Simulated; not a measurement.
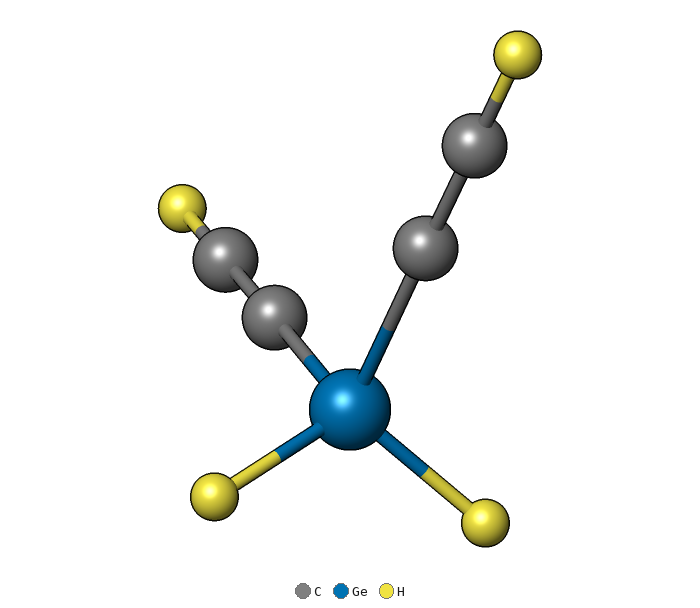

(Drawn from a calculation with the program.)

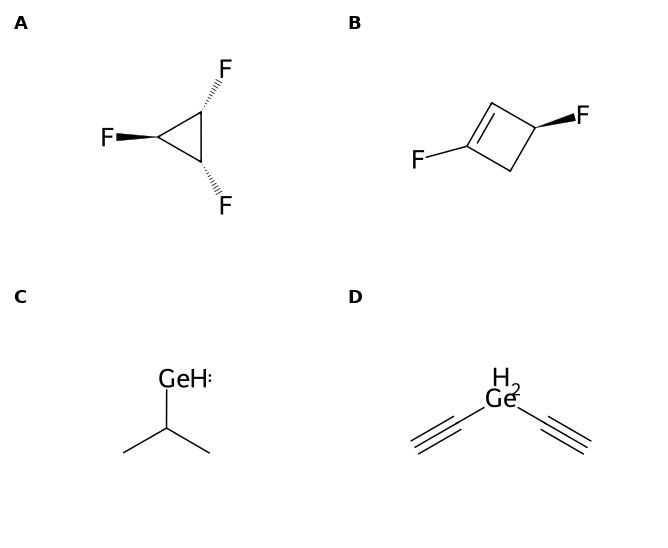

The first picture shows one of the molecules drawn in the second. Which?

Answer. D, `C#[C][GeH2][C]#C`.

Run times: 4 timed runs behind this (inputs of 9 to 12 atoms) needed 4.4 to 18 s of wall time each, on 4 threads of Arm Neoverse V1 or Arm Neoverse V2. The hosts were shared, so the times are rough. The program was a development build.
